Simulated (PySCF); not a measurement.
## Atomic calculation for P

- system: P, configuration 1s2 2s2 2p6 3s2 3p3, multiplicity 4.
- method: unrestricted HF, x2c-SVPall, spin-free X2C-1e, Gaussian nucleus (PySCF)

### Input file
```python
from pyscf import gto, scf, dft, mp, cc
import basis_set_exchange as bse
mol = gto.M(atom="P 0 0 0", charge=0, spin=3, symmetry="D2h",
            basis=gto.basis.parse(bse.get_basis("x2c-SVPall", elements=["P"], fmt="nwchem", header=False)),
            nucmod="G")
mf = scf.UHF(mol).sfx2c1e()
mf.irrep_nelec = {'Ag': (3, 3), 'B1u': (2, 1), 'B2u': (2, 1), 'B3u': (2, 1)}
mf.kernel()
```

The script is an equivalent of what the driver set up; the driver computed the properties (radii, ⟨L²⟩, response) afterwards. It also set what the script leaves out: max_cycle = 50, level_shift = 0.1, guess = minao. It held the occupations shell by shell, which the script's counts by irreducible representation don't always enforce.

The run was one of a batch that the task file lists, launched with:
```bash
OMP_NUM_THREADS=1 python <driver script> TASK.json OUT
```

### The program's output (extracts)
```
damping factor = 0
level_shift factor = 0.1
DIIS = <class 'pyscf.scf.diis.CDIIS'>
diis_start_cycle = 1
diis_space = 10
diis_damp = 0
SCF conv_tol = 1e-09
SCF conv_tol_grad = None
number electrons alpha = 9  beta = 6
irrep_nelec {'Ag': (3, 3), 'B1g': (0, 0), 'B2g': (0, 0), 'B3g': (0, 0), 'B1u': (2, 1), 'B2u': (2, 1), 'B3u': (2, 1)}
alpha HOMO (B2u) = -0.103722242243161  LUMO (Ag) = 0.497104738465349

WARN: HOMO -0.103722242243161 >= LUMO -0.103722242259029

cycle= 1 E= -341.395781795534  delta_E= -0.371  |g|= 0.083  |ddm|= 0.914
alpha HOMO (B2u) = -0.40221458454922  LUMO (Ag) = 0.449073762091338
  HOMO = -0.402214584549  LUMO = 0.152689705493  gap/eV = 15.09971
cycle= 2 E= -341.4022995719  delta_E= -0.00652  |g|= 0.0194  |ddm|= 0.156
alpha HOMO (B2u) = -0.387400300896524  LUMO (Ag) = 0.465391698297702
  HOMO = -0.387400300897  LUMO = 0.172991258135  gap/eV = 15.24903
cycle= 3 E= -341.402671675236  delta_E= -0.000372  |g|= 0.00605  |ddm|= 0.044
alpha HOMO (B2u) = -0.387501331791633  LUMO (Ag) = 0.46609532188893
  HOMO = -0.387501331792  LUMO = 0.173552314543  gap/eV = 15.26705
cycle= 4 E= -341.402725673367  delta_E= -5.4e-05  |g|= 0.00199  |ddm|= 0.0237
alpha HOMO (B2u) = -0.387900062675704  LUMO (Ag) = 0.465933471654565
  HOMO = -0.387900062676  LUMO = 0.173279665953  gap/eV = 15.27048
cycle= 5 E= -341.402732403851  delta_E= -6.73e-06  |g|= 0.000253  |ddm|= 0.0115
alpha HOMO (B2u) = -0.387869031231791  LUMO (Ag) = 0.465922117289636
  HOMO = -0.387869031232  LUMO = 0.173308350911  gap/eV = 15.27041
cycle= 6 E= -341.402732507734  delta_E= -1.04e-07  |g|= 2.77e-05  |ddm|= 0.0015
alpha HOMO (B2u) = -0.387864685174529  LUMO (Ag) = 0.465920962403399
  HOMO = -0.387864685175  LUMO = 0.1733112085  gap/eV = 15.27037
cycle= 7 E= -341.402732508908  delta_E= -1.17e-09  |g|= 2.85e-06  |ddm|= 0.000162
alpha HOMO (B2u) = -0.387864586199593  LUMO (Ag) = 0.465920819758941
  HOMO = -0.3878645862  LUMO = 0.173311314118  gap/eV = 15.27037
cycle= 8 E= -341.40273250892  delta_E= -1.15e-11  |g|= 2.4e-07  |ddm|= 1.62e-05
converged SCF energy = -341.40273250892  <S^2> = 3.7501545  2S+1 = 4.0000773
```

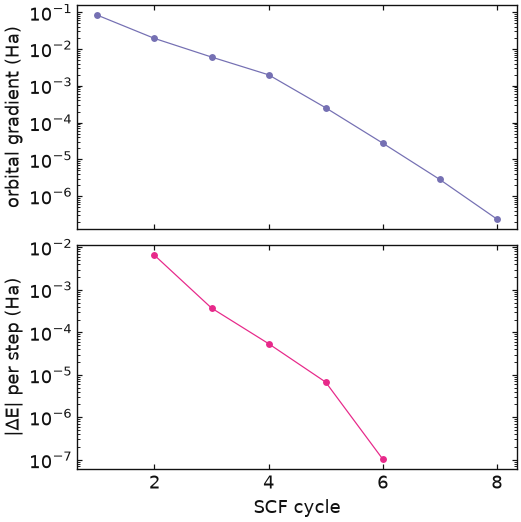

Convergence: orbital gradient and change of the energy from step to step (the smallest changes aren't drawn) against the SCF cycle. The residual falls at every step. It goes from 0.083 to 2.4×10⁻⁷ in 8 steps.

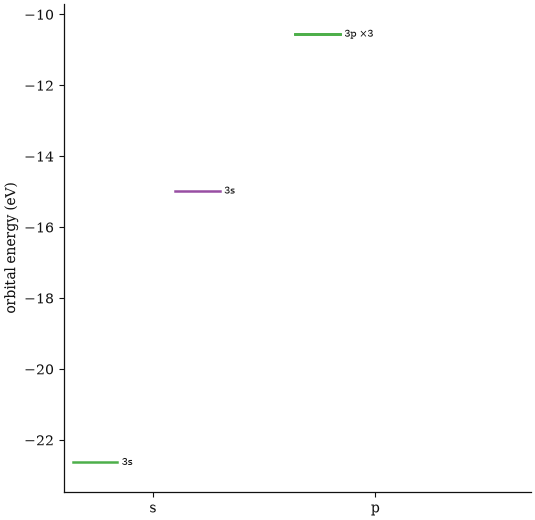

Orbital energies of the mean field, from the top down to −22.6 eV, by angular momentum, α spin at the left of each column and β at the right; ×n counts the orbitals under one label. The highest filled orbital is 3p α at −10.6 eV, the lowest empty one p β at 4.72 eV.

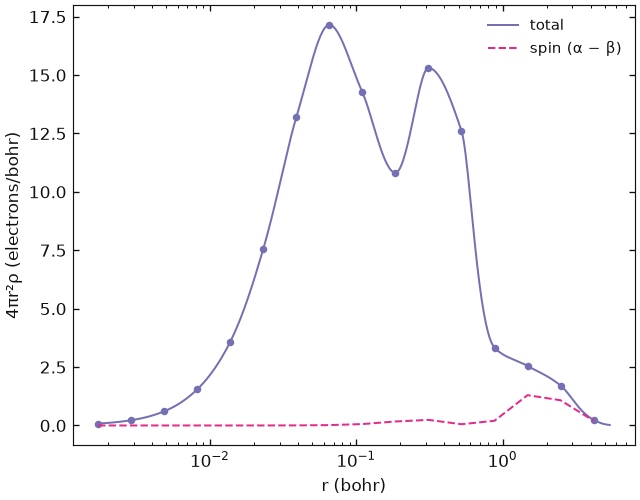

Spherically averaged radial density 4πr²ρ of the mean field and its spin part; markers are the stored points, which are sparse, and the line is a monotone interpolation between them. The largest stored value is 17.1 electrons/bohr at r = 0.065 bohr. Root-mean-square radii of the shells: 1s 0.120, 2p 0.540, 2s 0.561, 3s 2.09, 3p 2.48 bohr.

### Key numbers

| quantity | value |
| --- | --- |
| outcome | converged |
| total energy | −341.402733 hartree |
| ⟨S²⟩ | 3.750 |
| SCF iterations | 8 |
| hardware | 1 thread of AMD EPYC, 163 GiB of memory available, shared host |

### Remarks

Caveats: level shift left on, which raises the virtual orbital energies.

Run time: the PySCF run behind this took 0.1 s of wall time on one thread of AMD EPYC 7R43. The machine was shared with other jobs. Work shared with other runs, such as the integrals, isn't counted.
